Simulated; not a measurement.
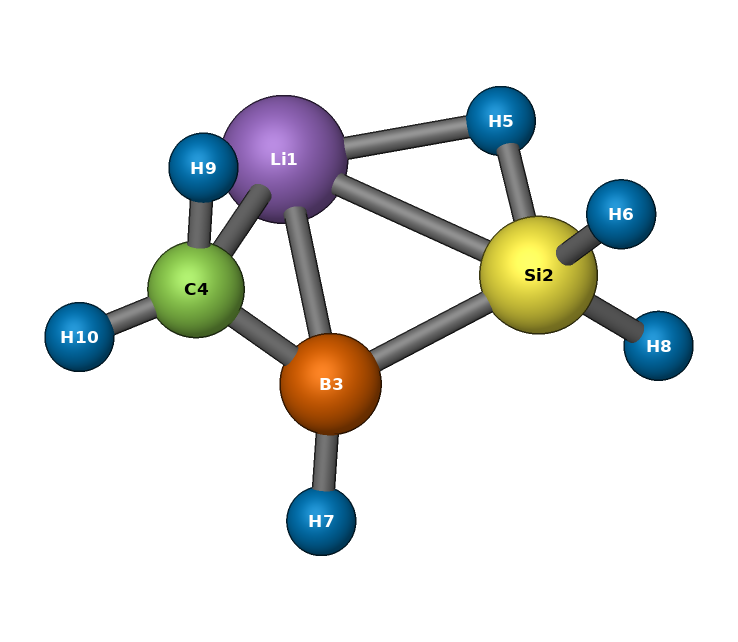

The questions are on Mulliken charges. The computed structure is the end point of a PBE0-D4/def2-TZVP optimisation. No frequency run is at hand to confirm it as a minimum. Level of theory: RKS PBE0-D4/def2-TZVP.

**Which atom carries the highest charge (most positive or least negative)?**

Li1 (0.70 e).

**And the lowest?**

C4 (−0.51 e).

List the Mulliken charges.

```json
{"atom": "Li1", "value (e)": "0.70"}
{"atom": "Si2", "value (e)": "−0.03"}
{"atom": "B3", "value (e)": "−0.24"}
{"atom": "C4", "value (e)": "−0.51"}
{"atom": "H5", "value (e)": "−0.14"}
{"atom": "H6", "value (e)": "−0.01"}
{"atom": "H7", "value (e)": "0.00"}
{"atom": "H8", "value (e)": "−0.02"}
{"atom": "H9", "value (e)": "0.13"}
{"atom": "H10", "value (e)": "0.13"}
```

Mulliken values depend strongly on the basis set and can even reverse the polarity of a bond.

Run time: the PBE0-D4/def2-TZVP run behind this (10 atoms in its input) took 36 s (wall time) on 2 threads of Arm Neoverse V2. Command: `dft run in.yaml --threads 2 --pin off --events-out ev --progress --plain --max-ram 4352MiB`. The host was shared, and the program was a development build.
